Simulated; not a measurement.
## Quasiparticle gap of WS2/WSe2 (heterobilayer)

Aim: the quasiparticle gap of WS2/WSe2 (heterobilayer), starting from PBE.

Method: PBE, then G0W0 on it, plane waves, PAW.

### Step 1. The structure

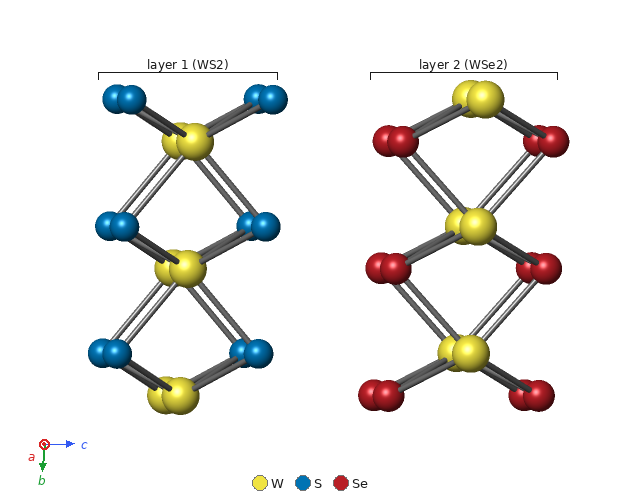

Start, viewed from the side, with the c axis across the page; tungsten yellow, sulfur blue, selenium red. 2×3×1 cells are drawn.

The cell holds 6 atoms: 2 W, 2 S and 2 Se. Its edges and angles: a = 3.252 Å, b = 3.252 Å, c = 46.300 Å, α = 90.0°, β = 90.0°, γ = 120.0°. Regions: layer 1 (WS2), 3 atoms (1 W and 2 S); layer 2 (WSe2), 3 atoms (1 W and 2 Se). Vacuum lies along c.

The start is a generated structure, not a measured one. At the settings of the band run the largest force is still 0.13 eV/Å. Spin-orbit coupling is left out unless a step names it. The default PAW set here is soft_2. Its files were made with PBE. The Coulomb interaction is cut off across the vacuum.

### Step 2. Relaxing the structure

The structure is relaxed first.

This step: DFT, PBE-D3(BJ), plane waves, PAW.

input.yaml reads:

```yaml
crystal:
  lattice:
    - [3.2525, 0.0, 0.0]
    - [-1.62625, 2.8167476258, 0.0]
    - [0.0, 0.0, 46.3]
  atoms:
    - { symbol: W, position: [0.3333333333, 0.6666666667, 0.4309935205] }
    - { symbol: S, position: [0.6666666667, 0.3333333333, 0.4649028078] }
    - { symbol: S, position: [0.6666666667, 0.3333333333, 0.3970842333] }
    - { symbol: W, position: [0.6666666667, 0.3333333333, 0.5668466523] }
    - { symbol: Se, position: [0.3333333333, 0.6666666667, 0.6029157667] }
    - { symbol: Se, position: [0.3333333333, 0.6666666667, 0.5307775378] }
  periodic: [true, true, false]
kpoints:
  mp_grid: { grid: [9, 9, 1] }
hamiltonian:
  xc: pbe
  dispersion: d3bj
scf:
  occupations: { method: fermi_dirac, width: 0.02 }
relax:
  f_tol: 0.01
  max_steps: 100
  cell: {}
```

On the command line:

```
$ dft run input.yaml --threads 3 --pin off --max-ram 92160MiB --backend cuda --events-out ev --progress --plain --runs-dir out --devices 1 --max-vram 13GiB  # rebuilt from the run's record
```

Numbers of over 12 decimals in the logs are rounded to 6 here.

The log of the run:

```text
GPUs: using 1 of 1 available (devices: 1).
Engine: dft, x86_64-unknown-linux-gnu
Pseudopotentials: kind: paw
Pseudopotential: W, paw, valence charge 14, recommended cutoff 420 eV (normal), W.paw
Pseudopotential: S, paw, valence charge 6, recommended cutoff 420 eV (normal), S.paw
Pseudopotential: Se, paw, valence charge 16, recommended cutoff 420 eV (normal), Se.paw
Functional definition: PBE
  parameter kappa = 0.804
  parameter beta = 0.066725
  exchange = pbe_x(kappa = kappa, mu = beta*pi^2/3)
  correlation = pbe_c(beta = beta)
device memory: the entry about to start is reckoned to put 4.6 GiB on a device that reports 43.3 GiB free (of which the cap on the GPU budget leaves the run 13.0 GiB)
GPU FFT provider: cuFFT
GPU libraries: cuBLAS 13.8.2, cuFFT 12.4.0, cuSOLVER 12.3.4
Crystal: 6 atoms, lattice volume = 424.176 Å³
Basis set: ecut = 420 eV, 8435 PW (Γ), exchange–correlation on 48×48×640 points (8 copies of the dense FFT grid, shifted against one another)
Bands: 44, of which v1, the nominal top of the filled ones, is band 36 counted from 1 (35 counted from 0)
Symmetry: 6 space group operations
Space group: P3m1 (ITA 156), of the structure as read, at distance tolerance 7.5e-5 Å
k-points: 12 of 81 (time reversal used)
Non-local potential: W, projectors of the file, l = 0: 3, l = 1: 2, l = 2: 2, l = 3: 1
Non-local potential: S, projectors of the file, l = 0: 2, l = 1: 2, l = 2: 2
Non-local potential: Se, projectors of the file, l = 0: 2, l = 1: 2, l = 2: 3, l = 3: 1
PAW form: soft (Blöchl's): semilocal exchange-correlation on the pseudo side does not see the compensation charge
PAW one-centre angular grid: W, 590 points (default); XC on 64 Gauss nodes
PAW one-centre angular grid: S, 110 points (default); XC on 64 Gauss nodes
PAW one-centre angular grid: Se, 590 points (default); XC on 64 Gauss nodes
Initial density: superposition of atomic densities (neutral atoms: chi_scale 0, normalization atom), corrected by the library's trained network
Initial wavefunctions: pseudopotential atomic-orbital guess
GPU buffer pool allocated for 184320 grid points (all kernels)
GPU transforms: local potential and band sums: pruned to the plane-wave sphere, on 24×24×320
Functional: x = pbe(κ = 0.804, μ = 0.219515), c = pbe(β = 0.066725)
SCF iter   1: F=—  HF=-33518.197044 eV  |F-HF|=—  |Δ(HF+E_count)|=         —  Δρ=2.57e-3  dr2=5.19e-2  ethr=1.77e-3  ⟨swp⟩=13.8  Hψ=3235  notcnv=0
preconditioner: auto → Resta (q_TF=auto, 2.030 Å⁻¹)  ε∞=2.6  [insulator: Δε(μ)=1.031 eV  Ē_g=8.467 eV  σ=0.020 eV  W_gap=1.00  n_scr=28 (ndim 8)  ℏωp=10.8 eV  f_vac=0.716  D(μ)=0.00/eV (n_scr^D=0)  ε∞_Penn≈2.6  vacuum switching on, ρ_ref=5.2e-3 e/Å³]
SCF iter   2: F=—  HF=-33518.209647 eV  |F-HF|=—  |Δ(HF+E_count)|=   1.26e-2  Δρ=1.79e-3  dr2=7.63e-2  ethr=7.21e-5  ⟨swp⟩=4.2  Hψ=1334  notcnv=0  defer=21
SCF iter   3: F=—  HF=-33518.205368 eV  |F-HF|=—  |Δ(HF+E_count)|=   4.28e-3  Δρ=1.03e-3  dr2=4.81e-3  ethr=7.21e-5  ⟨swp⟩=3.6  Hψ=836  notcnv=0  defer=21
SCF iter   4: F=—  HF=-33518.208017 eV  |F-HF|=—  |Δ(HF+E_count)|=   2.65e-3  Δρ=4.63e-4  dr2=2.76e-3  ethr=6.69e-6  ⟨swp⟩=3.0  Hψ=1031  notcnv=0  defer=21
SCF iter   5: F=—  HF=-33518.207860 eV  |F-HF|=—  |Δ(HF+E_count)|=   1.57e-4  Δρ=1.12e-4  dr2=7.76e-5  ethr=3.84e-6  ⟨swp⟩=2.3  Hψ=708  notcnv=0  defer=21
SCF iter   6: F=—  HF=-33518.208101 eV  |F-HF|=—  |Δ(HF+E_count)|=   2.41e-4  Δρ=6.45e-5  dr2=5.23e-5  ethr=1.08e-7  ⟨swp⟩=3.6  Hψ=1098  notcnv=0  defer=21
SCF iter   7: F=—  HF=-33518.208099 eV  |F-HF|=—  |Δ(HF+E_count)|=   1.39e-6  Δρ=2.69e-5  dr2=3.13e-6  ethr=7.26e-8  ⟨swp⟩=2.7  Hψ=673  notcnv=0  defer=21
SCF iter   8: F=—  HF=-33518.208101 eV  |F-HF|=—  |Δ(HF+E_count)|=   1.49e-6  Δρ=9.15e-6  dr2=5.41e-7  ethr=4.34e-9  ⟨swp⟩=3.4  Hψ=1065  notcnv=0  defer=21
SCF iter   9: F=—  HF=-33518.208101 eV  |F-HF|=—  |Δ(HF+E_count)|=   4.58e-7  Δρ=5.41e-6  dr2=4.42e-7  ethr=7.51e-10  ⟨swp⟩=3.2  Hψ=1063  notcnv=0  defer=21
SCF iter  10: F=-33518.208101 eV  HF=-33518.208101 eV  |F-HF|=1.30e-9  |Δ(HF+E_count)|=   4.86e-9  Δρ=1.95e-6  dr2=3.55e-8  ethr=1.39e-10  ⟨swp⟩=6.0  Hψ=2775  notcnv=0
SCF 1 converged in 10 iterations: F = -33518.208101 eV  dr2 = 3.55e-8
  greatest PAW one-centre occupation: 1.000 electrons in one spin orbital (limit 2), on the Se atom at site 5 (counted from 0), in its partial waves of l = 2
relax step   1: F+E_penalty+E_count = -33518.20810139 eV  Δ(F+E_penalty+E_count) = +0.000e0 eV  max|allowed force component| = 4.997e-1 eV/Å  Δτ_max = 0.0000 Å  P = -3.441 N/m  Ω = 424.176 Å³  fix = [c, alpha, beta]  reactions: c -0.000 N/m  (10 SCF iters, dr2 threshold 1.00e-7 eV, accepted)
[...]
relax step   2: F+E_penalty+E_count = -33518.19503053 eV  Δ(F+E_penalty+E_count) = +1.307e-2 eV  max|allowed force component| = 8.036e-1 eV/Å  Δτ_max = 0.1937 Å  P = +2.217 N/m  Ω = 406.692 Å³  energy of the carried Pulay correction = +8.366e-4 eV  fix = [c, alpha, beta]  (10 SCF iters, dr2 threshold 6.00e-7 eV, rejected (line search))
[...]
relax step   3: F+E_penalty+E_count = -33518.25268056 eV  Δ(F+E_penalty+E_count) = -4.458e-2 eV  max|allowed force component| = 1.440e-1 eV/Å  Δτ_max = 0.0944 Å  P = -0.186 N/m  Ω = 414.584 Å³  energy of the carried Pulay correction = +4.547e-4 eV  fix = [c, alpha, beta]  reactions: c -0.000 N/m  (16 SCF iters, accepted)
[...]
relax step   4: F+E_penalty+E_count = -33518.25727586 eV  Δ(F+E_penalty+E_count) = -4.595e-3 eV  max|allowed force component| = 6.734e-2 eV/Å  Δτ_max = 0.0975 Å  P = -0.162 N/m  Ω = 415.082 Å³  energy of the carried Pulay correction = +4.308e-4 eV  fix = [c, alpha, beta]  reactions: c -0.000 N/m  (9 SCF iters, dr2 threshold 6.00e-7 eV, accepted)
[...]
relax step   5: F+E_penalty+E_count = -33518.25807475 eV  Δ(F+E_penalty+E_count) = -7.989e-4 eV  max|allowed force component| = 8.749e-3 eV/Å  Δτ_max = 0.0201 Å  P = +0.055 N/m  Ω = 414.860 Å³  energy of the carried Pulay correction = +4.415e-4 eV  fix = [c, alpha, beta]  reactions: c +0.000 N/m  (8 SCF iters, dr2 threshold 2.83e-7 eV, accepted)
[...]
relax step   6: F+E_penalty+E_count = -33518.25810938 eV  Δ(F+E_penalty+E_count) = -3.463e-5 eV  max|allowed force component| = 1.383e-3 eV/Å  Δτ_max = 0.0046 Å  P = -0.001 N/m  Ω = 414.945 Å³  energy of the carried Pulay correction = +4.374e-4 eV  fix = [c, alpha, beta]  reactions: c -0.000 N/m  (10 SCF iters, dr2 threshold 1.98e-9 eV, accepted)
[...]
relax step   7: F+E_penalty+E_count = -33518.25767388 eV  Δ(F+E_penalty+E_count) = +4.355e-4 eV  max|allowed force component| = 1.465e-3 eV/Å  Δτ_max = 0.0000 Å  P = -0.001 N/m  Ω = 414.945 Å³  fix = [c, alpha, beta]  reactions: c -0.000 N/m  stress off target by 8.13e-4 N/m on what of the cell is left free  SCF on the basis re-selected at this cell (its energy is not comparable with the rows above)  (8 SCF iters)
basis re-selected at this cell: Δ(F+E_penalty+E_count) = +4.355e-4 eV, ΔP = +0.000 N/m vs the last step (what re-selecting the basis moved, of the pressure what is left beyond the Pulay correction that the steps carried, after the strain that the cell walked since its last selection, with what the two solves' SCF thresholds leave and, on support functions, any second-order correction that the steps lacked; it is no m [...]
SCF converged after 8 iterations
Free energy (F): -33518.257674 eV
Harris-Foulkes:  -33518.257674 eV  (|F-HF|=9.46e-11)
Internal energy: -33518.257674 eV  (E = F + TS)
E sigma→0 (E₀):  -33518.257674 eV
Fermi energy:    -4.550415 eV
--- Per-component energies (eV) ---
  E_band       = -2278.026980
  E_kinetic    = 1356.162966
  E_local      = -415038.104433  (includes V_loc(G=0)·N_el)
  E_nonlocal   = -1132.678933
  E_hartree    = 206605.721737
  E_xc         = -938.856948
  E_vxc        = -852.034294  (∫ρ·V_xc dr)
  E_paw        = -22148.548909  (= ΣΔE_a)
  E_vpaw       = 177.185566  (= ΣTr[D̂ρ^β])
  E_aug_tail   = -0.001318  (compensation charges beyond the density's cutoff)
  E_ewald      = 197780.372590
  E_disp       = -2.324427  (pairwise vdW)
  E_smearing   = -0.000000  (= −TS)
  E_closure    = -0.000000  (closes the sum)
  Σ components = -33518.257674   (vs F -33518.257674, Δ=0.00e0)
--- Forces (eV/Å), atoms counted from 1 ---
  atom   1  W      0.00000000     0.00000000    -0.00014315
  atom   2  S      0.00000000    -0.00000000     0.00024280
  atom   3  S      0.00000000    -0.00000000    -0.00146519
  atom   4  W      0.00000000    -0.00000000     0.00005795
  atom   5  Se     0.00000000     0.00000000     0.00031850
  atom   6  Se     0.00000000     0.00000000     0.00098862
  max |Σ_I F_I| component: 4.77e-7 eV/Å
--- 2D stress c σ (N/m, compression-positive) ---
       -0.000813       0.000000      -0.000000
       -0.000000      -0.000813       0.000000
       -0.000000       0.000000      -0.000000
  P = ½ c Tr σ = -0.0008 N/m
--- Band table (eV; the first three rows and the last of 12) ---
  k-point 0: bands = [... 32 lower, -5.9984, -5.9984, -5.8499, -5.1052, -2.9253, -2.9253, -2.7345, -2.7345, ... 4 higher]
  k-point 1: bands = [... 32 lower, -6.3259, -6.1220, -5.8715, -5.3742, -3.0617, -2.9995, -2.9058, -2.5727, ... 4 higher]
  k-point 2: bands = [... 32 lower, -6.6335, -6.4862, -6.3231, -5.9881, -3.4397, -3.1908, -3.0310, -2.6939, ... 4 higher]
  k-point 11: bands = [... 32 lower, -7.9145, -7.5714, -5.7542, -5.0398, -4.0614, -3.0609, -2.7249, -2.0419, ... 4 higher]
--- Relaxed structure (6 steps of the walk, 5 accepted, 1 SCFs on fresh bases) ---
  F+E_penalty+E_count = -33518.25767388 eV   max|allowed force component| = 1.465e-3 eV/Å   (the final SCF, on the basis selected at the relaxed cell)
  cell:  # Å, volume = 414.9452 Å³
    - [3.216915, 0.0, 0]
    - [-1.608457, 2.785930, 0]
    - [0, 0, 46.3]
  atoms:
    - { symbol: W, position: [0.333333, 0.666667, 0.431503] }
    - { symbol: S, position: [0.666667, 0.333333, 0.465068] }
    - { symbol: S, position: [0.666667, 0.333333, 0.397911] }
    - { symbol: W, position: [0.666667, 0.333333, 0.566339] }
    - { symbol: Se, position: [0.333333, 0.666667, 0.603275] }
    - { symbol: Se, position: [0.333333, 0.666667, 0.529423] }
```

Elapsed: 20 s, on 1 × NVIDIA H100 80GB HBM3 (shared by 6 runs) with 3 threads of AMD EPYC 7R13 (Zen 3), shared host; peak memory 1.1 GiB; 32 s of CPU time.

Step by step:

```csv
step,energy less that of the first step (eV),largest force component (eV/Å),volume (Å³)
1,0.0000,0.4997,424.18
2,0.0131,0.8036,406.69
3,-0.0446,0.1440,414.58
4,-0.0492,0.0673,415.08
5,-0.0500,0.0087,414.86
6,-0.0500,0.0014,414.95
7*,-0.0496,0.0015,414.95
```

Relaxation steps marked * repeat the geometry before them on a plane-wave basis chosen anew for their cell, so energy and pressure can jump there. Relaxation step 2 was tried and not accepted.

The run keeps the 6 symmetry operations that it works with, so distortions that break them were not tested.

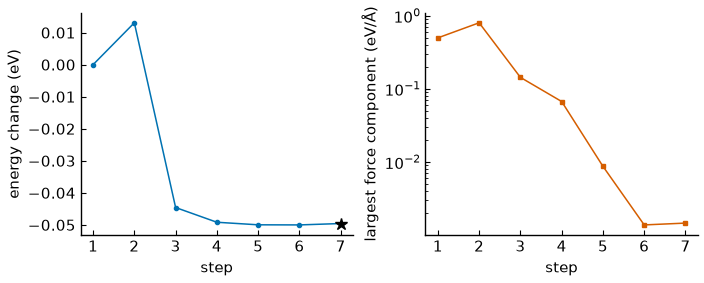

Energy and largest force along the relaxation. Stars mark steps on a basis chosen anew.

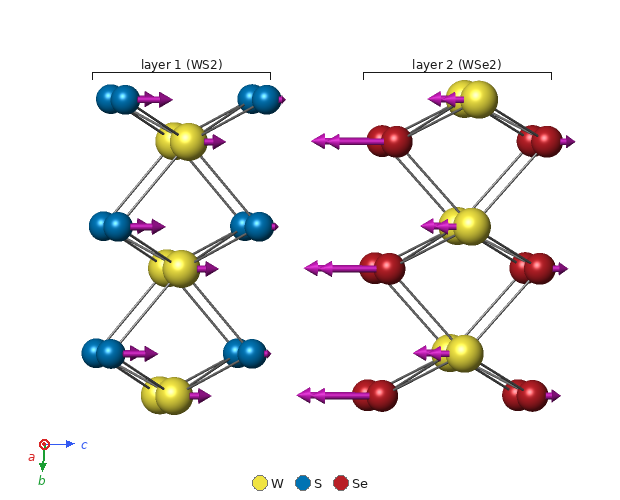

Displacements in the relaxation, exaggerated, measured against the changing cell; the longest in the cell stands for 0.06 Å. 2×3×1 cells are drawn.

```csv
cell as run,before,after,change
a (Å),3.252,3.217,-1.1 %
b (Å),3.252,3.217,-1.1 %
```

The atoms that moved most (Å, along periodic axes as changes of fractional coordinates times the final cell, across vacuum about the mean position):

```csv
atom,dx,dy,dz,length
Se6,0.000,0.000,-0.063,0.063
S3,0.000,0.000,0.038,0.038
W1,0.000,0.000,0.024,0.024
W4,0.000,0.000,-0.023,0.023
Se5,0.000,0.000,0.017,0.017
S2,0.000,0.000,0.008,0.008
```

Final coordinates:

```xyz
6
Lattice="3.2169 0.0000 0.0000 -1.6085 2.7859 0.0000 0.0000 0.0000 46.3000" Properties=species:S:1:pos:R:3
W     0.0000    1.8573   19.9786
S     1.6085    0.9286   21.5327
S     1.6085    0.9286   18.4233
W     1.6085    0.9286   26.2215
Se    0.0000    1.8573   27.9316
Se    0.0000    1.8573   24.5123
```

The program's warnings for this run: band table not solved further.

### Step 3. Bands along the symmetry lines

Levels along a band path and on the mesh show where this functional puts the band edges.

This step: DFT, PBE, plane waves, PAW.

The cell differs from the one that the last finished run ended in (c 46.300 → 42.200 Å).

input.yaml reads:

```yaml
crystal:
  lattice:
    - [3.2169147064, 0.0, 0.0]
    - [-1.6084573532, 2.7859298575, 0.0]
    - [0.0, 0.0, 42.2]
  atoms:
    - { symbol: W, position: [0.3333333333, 0.6666666667, 0.4241976863] }
    - { symbol: S, position: [0.6666666667, 0.3333333333, 0.4610237451] }
    - { symbol: S, position: [0.6666666667, 0.3333333333, 0.3873417235] }
    - { symbol: W, position: [0.6666666667, 0.3333333333, 0.5721340865] }
    - { symbol: Se, position: [0.3333333333, 0.6666666667, 0.6126582765] }
    - { symbol: Se, position: [0.3333333333, 0.6666666667, 0.5316312001] }
  periodic: [true, true, false]
kpoints:
  mp_grid: { grid: [9, 9, 1] }
  band_path:
    path:
      - [0, 0, 0]
      - [0.5, 0, 0]
      - [0.3333333333333, 0.3333333333333, 0]
      - [0, 0, 0]
    npoints: 10
hamiltonian:
  xc: pbe
scf:
  occupations: { method: fermi_dirac, width: 0.02 }
  n_extra_bands: 6
output:
  eigenvalues: true
  forces: true
  stress: true
  write_density: true
  write_potential: true
  elf: true
  volumetric_format: npy
```

The log of the run:

```text
[...]
GPUs: using 1 of 1 available (devices: 1).
[...]
GPU FFT provider: cuFFT
GPU libraries: cuBLAS 13.8.2, cuFFT 12.4.0, cuSOLVER 12.3.4
Crystal: 6 atoms, lattice volume = 378.201 Å³
Basis set: ecut = 420 eV, 7521 PW (Γ), exchange–correlation on 48×48×576 points (8 copies of the dense FFT grid, shifted against one another)
Bands: 42, of which v1, the nominal top of the filled ones, is band 36 counted from 1 (35 counted from 0)
Symmetry: 6 space group operations
[...]
k-points: 12 of 81 (time reversal used)
[...]
GPU buffer pool allocated for 165888 grid points (all kernels)
[...]
SCF iter   1: F=—  HF=-33515.923718 eV  |F-HF|=—  |Δ(HF+E_count)|=         —  Δρ=2.84e-3  dr2=7.33e-2  ethr=1.77e-3  ⟨swp⟩=13.3  Hψ=3049  notcnv=0
[...]
SCF iter  10: F=-33515.933251 eV  HF=-33515.933251 eV  |F-HF|=2.43e-8  |Δ(HF+E_count)|=   4.97e-8  Δρ=2.26e-6  dr2=3.27e-8  ethr=1.39e-10  ⟨swp⟩=25.8  Hψ=6658  notcnv=0
SCF 1 converged in 10 iterations: F = -33515.933251 eV  dr2 = 3.27e-8
  Residual-converged pass: ⟨swp⟩=1.2  Hψ=554  notcnv=0  max |occ|·‖R‖ = 7.0e-9 eV (tolerance 1.0e-8 eV)  dr2=3.27e-8  dr2_onsite=4.65e-9  max |Δocc| = 4.9e-20
[...]
NSCF: frozen V_eff on 31 k-points
WARN: The input density's exchange-correlation potential varies sharply where the density is thin. Do not read a vacuum level from v_tot or v_xc, or from such a field of the output density. On a cell that repeats whose density bears no net charge and no dipole along the vacuum's axis use v_es (v_loc + v_h of the components); under efield.dipole_correction with no amplitude use v_es + v_field, which holds any external [...]
SCF converged after 10 iterations
Free energy (F): -33515.933251 eV
[...]
Internal energy: -33515.933251 eV  (E = F + TS)
E sigma→0 (E₀):  -33515.933251 eV
Fermi energy:    -4.550865 eV
[...]
--- Forces (eV/Å), atoms counted from 1 ---
  atom   1  W      0.00000000     0.00000000    -0.09014559
  atom   2  S      0.00000000    -0.00000000    -0.02301804
  atom   3  S      0.00000000    -0.00000000    -0.11315762
  atom   4  W     -0.00000000    -0.00000000     0.07466437
  atom   5  Se     0.00000000     0.00000000     0.13213855
  atom   6  Se     0.00000000     0.00000000     0.01950714
  max |Σ_I F_I| component: 1.12e-5 eV/Å
--- 2D stress c σ (N/m, compression-positive) ---
        4.308773       0.000000       0.000000
        0.000000       4.308773       0.000000
        0.000000       0.000000       0.000000
  P = ½ c Tr σ = 4.3088 N/m
--- Band table (eV; the first three rows and the last of 12) ---
  k-point 0: bands = [... 32 lower, -5.9989, -5.9989, -5.8503, -5.1056, -2.9258, -2.9258, -2.7350, -2.7350, ... 2 higher]
  k-point 1: bands = [... 32 lower, -6.3264, -6.1224, -5.8719, -5.3746, -3.0622, -2.9999, -2.9062, -2.5732, ... 2 higher]
  k-point 2: bands = [... 32 lower, -6.6339, -6.4867, -6.3235, -5.9886, -3.4401, -3.1912, -3.0315, -2.6943, ... 2 higher]
  k-point 11: bands = [... 32 lower, -7.9149, -7.5719, -5.7547, -5.0403, -4.0618, -3.0614, -2.7253, -2.0423, ... 2 higher]
```

The job ended after 9.9 s (1 × NVIDIA H100 80GB HBM3 (shared by 6 runs) with 3 threads; peak memory 1.1 GiB; 8.9 s of CPU time).

This step gave:

```
filled bands                    : 36
gap                             : 0.9785 eV
valence top at                  : K
conduction bottom at            : K
least direct gap                : 0.9785 eV
cell height                     : 42.2 Å
thickness between outer atoms   : 9.508 Å
ionisation potential (top face) : 4.992 eV
electron affinity (top face)    : 4.014 eV
```

Over mesh and path the gap is 0.978 eV, direct, at k = (0.333, 0.333, 0.000). The program's warnings for this run: xc potential rough in thin density.

Electronic bands along the path, in eV, zero at the top of the highest nominally filled band:

```csv
point,band 33,band 34,band 35,band 36,band 37,band 38,band 39,band 40
Γ,-0.96,-0.96,-0.81,-0.07,2.11,2.11,2.31,2.31
M,-2.07,-1.58,-1.09,-0.67,2.02,2.48,2.78,2.92
K,-2.87,-2.53,-0.71,0.00,0.98,1.98,2.31,3.00
Γ,-0.96,-0.96,-0.81,-0.07,2.11,2.11,2.31,2.31
```

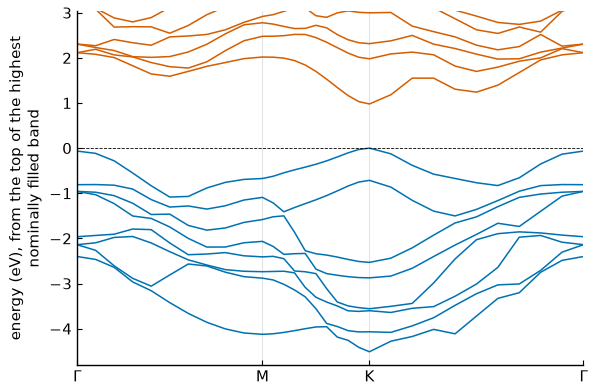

Electronic bands along the path; lines of filled and empty bands in two colours.

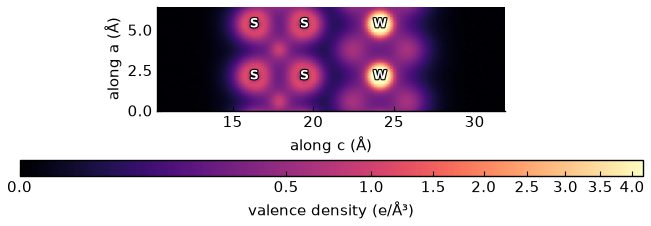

Valence density in the ca plane at fractional y = 0.333, with atoms of S and W within 0.2 Å of it. It is the smooth field of the valence electrons, not physical close to the nuclei. The colour scale is stretched toward low values. The far vacuum is left out of the map.

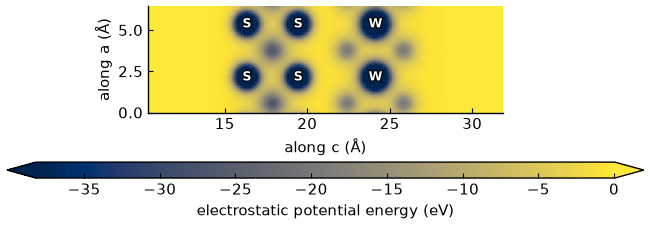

Electrostatic potential energy in the ca plane at fractional y = 0.333, with atoms of S and W within 0.2 Å of it. With pseudopotentials it is smooth inside the atoms' cores, unlike the true potential. The far vacuum is left out of the map.

(Part 1 of 2 ends here.)

[Paths, hosts, dates, memory and timing lines, banners, echoed tables and standing remarks are left out of the program output.]

[Logs are printed without paths, hosts, clocks, repeated set-up lines and the standing remarks that a program may print on its own settings, such as how far it seeks lower states.]

[Runs of the session that timed out or met a known fault of the program may be left out.]

[Cells called generated may have been cut or substituted from an entry of the Crystallography Open Database or the Materials Project.]

[Hosts, paths, dates, database ids (printed as entryN), source tags and the programs' standing remarks are cut or masked in the printed files.]
